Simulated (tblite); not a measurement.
## Geometry relaxation, with input and output: C$_{3}$H$_{6}$FNSi

- system: C$_{3}$H$_{6}$FNSi
- method: GFN2-xTB geometry optimisation, gas phase (tblite 0.8.0)

It belongs to a series of runs on one base structure; here: Cl replaced by F.

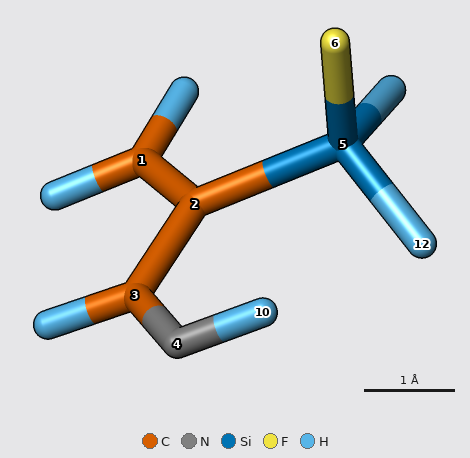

The structure as given in the input (stick view, seen at a tilt; atoms are numbered from 1 in the order of the input).

Input:
```
{"job": {"kind": "relax", "xc": "GFN2-xTB", "basis": "xTB"}, "charge": 0, "multiplicity": 1}
C      0.188700     1.519700    -0.771800
C     -0.110700     0.354700    -0.223900
C     -1.484400    -0.100900    -0.246300
N     -1.894900    -1.207500     0.247700
Si     1.246600    -0.629800     0.566500
F      1.269000    -0.478300     2.247100
H      1.200100     1.895600    -0.770100
H     -0.625400     2.088100    -1.216900
H     -2.220900     0.545000    -0.727500
H     -1.152000    -1.818000     0.719600
H      2.487100    -0.115300    -0.037200
H      1.098000    -2.054000     0.186900
```

The first line tells a small driver script what to run in tblite; the rest is the geometry in Å.

Machine: 1 CPU thread, shared host.

Launch command:
```bash
OMP_NUM_THREADS=1 python <driver script> task.json out
```

What the program printed:
```
step      E/eV     max force
  0    -512.90603    1.834
  1    -513.03753    1.225
  2    -513.08753    1.390
  3    -513.12141    0.677
  4    -513.15358    0.412
  5    -513.16745    0.430
  6    -513.18263    0.336
  7    -513.19333    0.286
  8    -513.20097    0.234
  9    -513.20546    0.164
 10    -513.20791    0.117
 11    -513.20989    0.120
 12    -513.21185    0.146
 13    -513.21389    0.113
 14    -513.21544    0.081
 15    -513.21634    0.071
 16    -513.21706    0.083
 17    -513.21794    0.096
 18    -513.21882    0.091
 19    -513.21941    0.065
 20    -513.21980    0.048
 21    -513.22018    0.056
 22    -513.22068    0.062
 23    -513.22112    0.051
 24    -513.22136    0.027
 25    -513.22145    0.023
 26    -513.22152    0.024
 27    -513.22160    0.024
 28    -513.22169    0.029
 29    -513.22183    0.047
 30    -513.22203    0.060
 31    -513.22230    0.061
 32    -513.22258    0.049
 33    -513.22281    0.038
 34    -513.22304    0.041
 35    -513.22338    0.054
 36    -513.22389    0.068
 37    -513.22446    0.067
 38    -513.22495    0.052
 39    -513.22538    0.051
 40    -513.22592    0.071
 41    -513.22673    0.079
 42    -513.22759    0.071
 43    -513.22807    0.048
 44    -513.22833    0.041
 45    -513.22852    0.057
 46    -513.22875    0.048
 47    -513.22908    0.039
 48    -513.22948    0.050
 49    -513.22979    0.057
 50    -513.23029    0.054
 51    -513.23093    0.056
 52    -513.23158    0.053
 53    -513.23196    0.046
 54    -513.23219    0.033
 55    -513.23234    0.031
 56    -513.23244    0.039
 57    -513.23254    0.036
 58    -513.23265    0.029
 59    -513.23277    0.018
 60    -513.23282    0.020
 61    -513.23286    0.015
 62    -513.23290    0.016
 63    -513.23294    0.016
 64    -513.23299    0.019
 65    -513.23304    0.025
 66    -513.23309    0.022
 67    -513.23313    0.013
 68    -513.23315    0.010
 69    -513.23317    0.010
```

Trajectory as extended XYZ (Å, eV, eV/Å), 9 of the 70 frames kept, from step=0 to step=69:
```
12
Properties=species:S:1:pos:R:3:forces:R:3 step=0 energy=-512.90603
C     0.1887    1.5197   -0.7718   -0.2710   0.7570  -0.4120
C    -0.1107    0.3547   -0.2239   -0.2430   0.0520   0.3180
C    -1.4844   -0.1009   -0.2463   -0.3520  -1.6320   0.7400
N    -1.8949   -1.2075    0.2477    0.8440   0.2580   0.0950
Si    1.2466   -0.6298    0.5665    0.8270  -0.8220   1.0820
F     1.2690   -0.4783    2.2471   -0.0340  -0.1720  -1.8260
H     1.2001    1.8956   -0.7701   -0.2360   0.2220  -0.1570
H    -0.6254    2.0881   -1.2169    0.4980   0.2170  -0.0690
H    -2.2209    0.5450   -0.7275    0.0420  -0.2310   0.1150
H    -1.1520   -1.8180    0.7196   -1.0600   1.1120  -0.7710
H     2.4871   -0.1153   -0.0372   -0.1150  -0.0640   0.4720
H     1.0980   -2.0540    0.1869    0.1000   0.3020   0.4140
12
Properties=species:S:1:pos:R:3:forces:R:3 step=9 energy=-513.20546
C     0.1589    1.5500   -0.7759    0.0130   0.0120  -0.0400
C    -0.1164    0.3780   -0.2001    0.1160  -0.0750  -0.0610
C    -1.4903   -0.1298   -0.2129    0.0380  -0.0280  -0.0640
N    -1.9205   -1.2184    0.2487   -0.0790   0.1030  -0.0120
Si    1.2883   -0.6719    0.5163    0.0600  -0.0160  -0.0440
F     1.2759   -0.5095    2.1205   -0.0030  -0.0320  -0.0150
H     1.1584    1.9497   -0.8054    0.0420   0.0020   0.0010
H    -0.5915    2.1587   -1.2518   -0.1550   0.0450   0.0310
H    -2.2220    0.5036   -0.7085   -0.0550   0.0300   0.0180
H    -1.2181   -1.7935    0.7090    0.0200  -0.0650   0.0570
H     2.5570   -0.1138    0.0607   -0.0570  -0.0900   0.0900
H     1.1214   -2.1038    0.2734    0.0590   0.1160   0.0380
12
Properties=species:S:1:pos:R:3:forces:R:3 step=17 energy=-513.21794
C     0.1532    1.5545   -0.7917   -0.0050  -0.0280   0.0230
C    -0.1009    0.3629   -0.2459    0.0580  -0.0340   0.0640
C    -1.4812   -0.1324   -0.2290   -0.0070  -0.0010   0.0130
N    -1.9304   -1.1988    0.2633   -0.0360   0.0170  -0.0030
Si    1.2976   -0.6716    0.5065    0.0680  -0.0570  -0.0370
F     1.2668   -0.5218    2.1118   -0.0510   0.0260  -0.0070
H     1.1483    1.9663   -0.8207    0.0040   0.0180  -0.0280
H    -0.6249    2.1657   -1.2217   -0.0440   0.0240  -0.0120
H    -2.2207    0.5110   -0.7003   -0.0090   0.0480  -0.0430
H    -1.2414   -1.7965    0.7160    0.0430  -0.0230   0.0290
H     2.5876   -0.1358    0.0988   -0.0290  -0.0090   0.0220
H     1.1473   -2.1041    0.2868    0.0080   0.0190  -0.0200
12
Properties=species:S:1:pos:R:3:forces:R:3 step=26 energy=-513.22152
C     0.1488    1.5518   -0.7907    0.0030  -0.0050  -0.0040
C    -0.0893    0.3555   -0.2482    0.0090  -0.0030   0.0030
C    -1.4740   -0.1291   -0.2261   -0.0010  -0.0060   0.0020
N    -1.9332   -1.1886    0.2714   -0.0060  -0.0050   0.0030
Si    1.3087   -0.6822    0.4983    0.0090  -0.0040  -0.0090
F     1.2309   -0.5149    2.1005   -0.0150  -0.0150   0.0060
H     1.1380    1.9749   -0.8423    0.0090   0.0070  -0.0050
H    -0.6476    2.1561   -1.1998    0.0040   0.0210  -0.0110
H    -2.2026    0.5221   -0.7068   -0.0130  -0.0060   0.0010
H    -1.2468   -1.7894    0.7267    0.0080   0.0010   0.0180
H     2.6044   -0.1432    0.1194   -0.0110  -0.0010   0.0070
H     1.1640   -2.1138    0.2716    0.0050   0.0150  -0.0110
12
Properties=species:S:1:pos:R:3:forces:R:3 step=34 energy=-513.22304
C     0.1513    1.5545   -0.7995   -0.0010   0.0090   0.0030
C    -0.0868    0.3603   -0.2525    0.0060  -0.0070  -0.0170
C    -1.4695   -0.1309   -0.2225   -0.0160   0.0030   0.0320
N    -1.9232   -1.1861    0.2893   -0.0300   0.0070   0.0200
Si    1.3070   -0.6813    0.4943    0.0070  -0.0120  -0.0180
F     1.1824   -0.5444    2.0966    0.0160  -0.0160   0.0010
H     1.1406    1.9758   -0.8610    0.0280  -0.0110   0.0140
H    -0.6417    2.1673   -1.2012   -0.0340  -0.0060  -0.0210
H    -2.2056    0.5095   -0.7067    0.0110  -0.0020  -0.0200
H    -1.2414   -1.7789    0.7616    0.0320   0.0180  -0.0180
H     2.6080   -0.1383    0.1412   -0.0110   0.0210   0.0300
H     1.1802   -2.1084    0.2345   -0.0090  -0.0010  -0.0060
12
Properties=species:S:1:pos:R:3:forces:R:3 step=43 energy=-513.22807
C     0.1555    1.5514   -0.8350   -0.0080   0.0290   0.0330
C    -0.0851    0.3637   -0.2764   -0.0060   0.0020  -0.0070
C    -1.4668   -0.1264   -0.2069    0.0070  -0.0020  -0.0110
N    -1.8974   -1.1563    0.3728   -0.0020   0.0190  -0.0020
Si    1.2992   -0.6881    0.4707   -0.0110  -0.0030   0.0280
F     1.0676   -0.6799    2.0672    0.0210  -0.0200   0.0380
H     1.1505    1.9607   -0.9000   -0.0130   0.0040  -0.0220
H    -0.6381    2.1719   -1.2262    0.0050  -0.0270  -0.0250
H    -2.2127    0.4782   -0.7209    0.0060   0.0020   0.0050
H    -1.1886   -1.7044    0.8609   -0.0360  -0.0040   0.0000
H     2.6005   -0.0789    0.2691    0.0210   0.0200  -0.0110
H     1.2166   -2.0927    0.0987    0.0160  -0.0180  -0.0260
12
Properties=species:S:1:pos:R:3:forces:R:3 step=52 energy=-513.23158
C     0.1549    1.5473   -0.8522    0.0070  -0.0180   0.0070
C    -0.0775    0.3691   -0.2692   -0.0280  -0.0150  -0.0090
C    -1.4612   -0.1180   -0.1990   -0.0210   0.0180   0.0180
N    -1.9041   -1.1271    0.4062   -0.0150  -0.0120   0.0040
Si    1.3045   -0.6933    0.4753   -0.0440   0.0270  -0.0120
F     1.0503   -0.7883    2.0662   -0.0030  -0.0140   0.0020
H     1.1444    1.9678   -0.9292   -0.0080  -0.0140  -0.0010
H    -0.6456    2.1436   -1.2677    0.0210  -0.0150   0.0100
H    -2.2052    0.4743   -0.7294    0.0270   0.0230  -0.0220
H    -1.2071   -1.6672    0.9173    0.0060  -0.0270   0.0110
H     2.5890   -0.0334    0.3433    0.0490   0.0100  -0.0130
H     1.2587   -2.0753    0.0125    0.0090   0.0390   0.0050
12
Properties=species:S:1:pos:R:3:forces:R:3 step=60 energy=-513.23282
C     0.1543    1.5409   -0.8567    0.0030  -0.0080  -0.0030
C    -0.0803    0.3695   -0.2614    0.0010  -0.0080  -0.0060
C    -1.4644   -0.1162   -0.1924   -0.0020   0.0160   0.0120
N    -1.9131   -1.1211    0.4156    0.0000   0.0040  -0.0060
Si    1.3083   -0.6843    0.4775   -0.0060  -0.0080   0.0040
F     1.0455   -0.8257    2.0636    0.0030   0.0110  -0.0010
H     1.1441    1.9591   -0.9372    0.0000  -0.0080   0.0000
H    -0.6444    2.1322   -1.2809    0.0060   0.0040   0.0050
H    -2.1979    0.4788   -0.7348   -0.0090  -0.0080   0.0020
H    -1.2201   -1.6607    0.9338   -0.0060  -0.0070  -0.0030
H     2.5933   -0.0178    0.3609    0.0010   0.0070   0.0040
H     1.2760   -2.0553   -0.0140    0.0090   0.0030  -0.0080
12
Properties=species:S:1:pos:R:3:forces:R:3 step=69 energy=-513.23317
C     0.1566    1.5354   -0.8597   -0.0040   0.0000   0.0050
C    -0.0826    0.3670   -0.2604    0.0030  -0.0060  -0.0070
C    -1.4684   -0.1143   -0.1885    0.0030   0.0060   0.0060
N    -1.9200   -1.1182    0.4193    0.0040  -0.0020  -0.0040
Si    1.3103   -0.6824    0.4769   -0.0020  -0.0060   0.0010
F     1.0454   -0.8309    2.0618   -0.0040  -0.0040  -0.0020
H     1.1488    1.9475   -0.9424   -0.0030  -0.0040  -0.0030
H    -0.6396    2.1313   -1.2819    0.0010   0.0030  -0.0040
H    -2.2021    0.4801   -0.7313    0.0040   0.0050   0.0050
H    -1.2297   -1.6620    0.9365    0.0010  -0.0010  -0.0010
H     2.5918   -0.0060    0.3737   -0.0070   0.0040  -0.0030
H     1.2908   -2.0483   -0.0300    0.0050   0.0040   0.0070
```

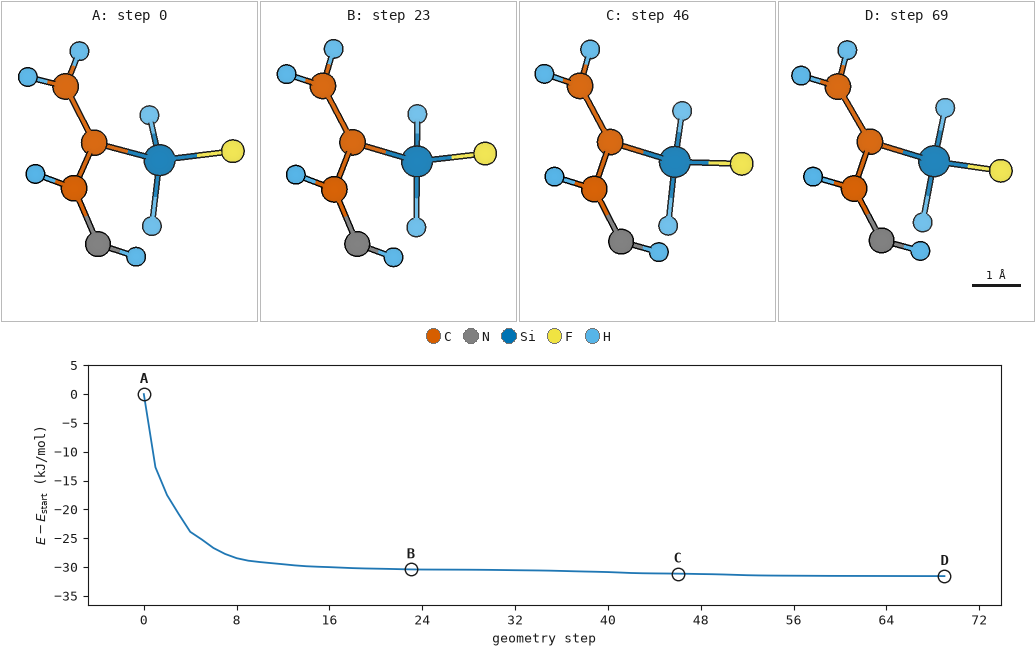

Frames of the relaxation (ball-and-stick view, seen at a tilt) above the curves, on which the letters mark them (steps are counted from 0).

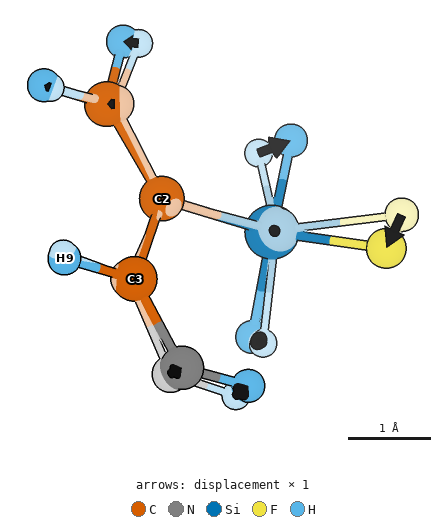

Start (faint) and end (solid) with the displacements as black arrows, at true length (ball-and-stick view, seen at a tilt). The two geometries are laid on each other by the best rigid fit. The atom that moves furthest after the best rigid fit is F6 (0.45 Å). Largest moves by element: F 0.45 Å, H 0.44 Å, N 0.20 Å, Si 0.12 Å, C 0.10 Å. Distances before and after: Si5–F6 1.688 → 1.614 Å, N4–H10 1.071 → 1.020 Å, C2–Si5 1.854 → 1.893 Å, Si5–H12 1.481 → 1.457 Å. Among the angles that change: H11–Si5–H12 108.4° → 115.1°, F6–Si5–H11 111.5° → 104.9°, C2–Si5–H11 104.9° → 111.3°. Over 69 geometry steps the energy falls by 31.6 kJ/mol. The largest force component goes from 1.8 to 0.007 eV/Å. (Atoms are counted from 1 in the order of the input.)

Summary:

```tsv
quantity	value
outcome	converged
total energy	−513.2332 eV
wall time	0.54 s
peak memory	0.18 GiB
```

Hardware: one thread of Arm Neoverse N1. The machine was shared with other jobs.
